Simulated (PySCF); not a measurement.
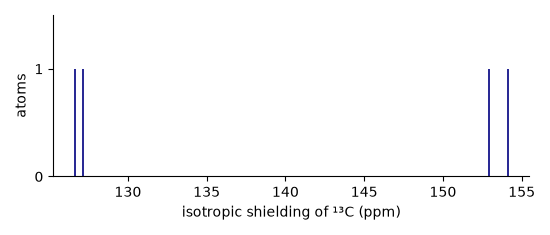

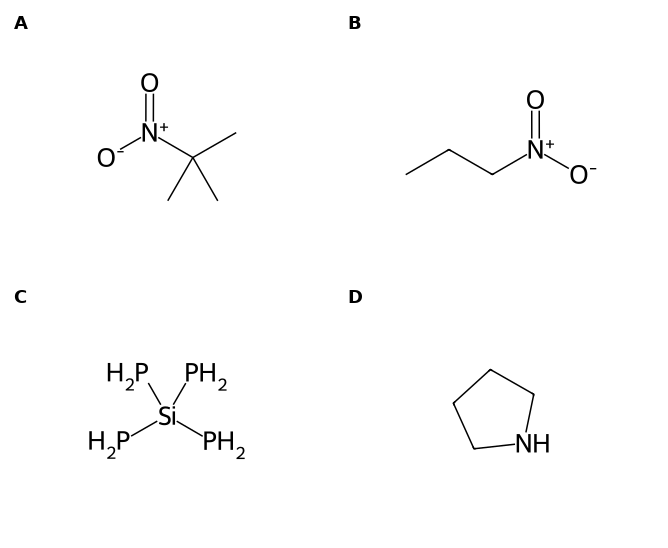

The sticks are computed shieldings of one of the molecules, for one fixed geometry (PBE0-D3(BJ)/def2-SVP) without averaging over rotations. Low shielding means a high chemical shift. Method: GIAO LDA/pcSseg-1 NMR shielding, non-relativistic, gas phase (PySCF 2.14.0).

Which molecule gives this pattern?

D, `C1CCNC1`. Its 4 C atoms give lines at 126.6, 127.1, 152.9, 154.1 ppm.

Timing: 4 timed runs behind this (LDA/pcSseg-1 NMR shielding) needed 13 to 24 s of wall time each, on one thread of various AMD EPYC, Arm Neoverse and Intel Xeon processors. Shared hosts.
